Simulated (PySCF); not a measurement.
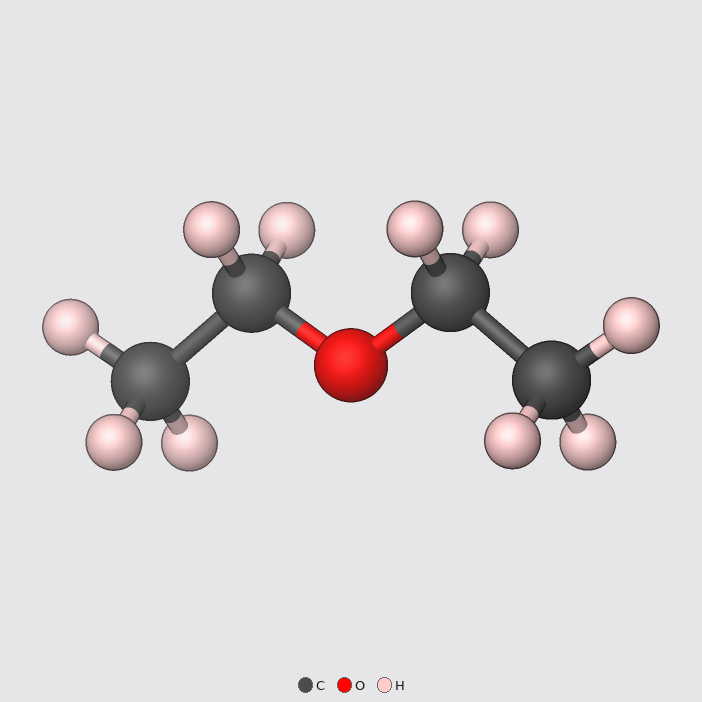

The picture comes from a calculation with PySCF.

Ball-and-stick drawing of a structure. Every bond is drawn as one stick, whatever its order.

Count the atoms of each element.

Answer. C4H10O, 15 atoms: 4 carbon, 10 hydrogen and 1 oxygen.

Name functional groups in it.

Answer. Among them: ether.

What is its SMILES?

Answer. CCOCC

Run time: the PBE0-D3(BJ)/def2-SVP geometry optimisation behind this (15 atoms in its input) took 41 s (wall time) on one thread (processor not recorded).
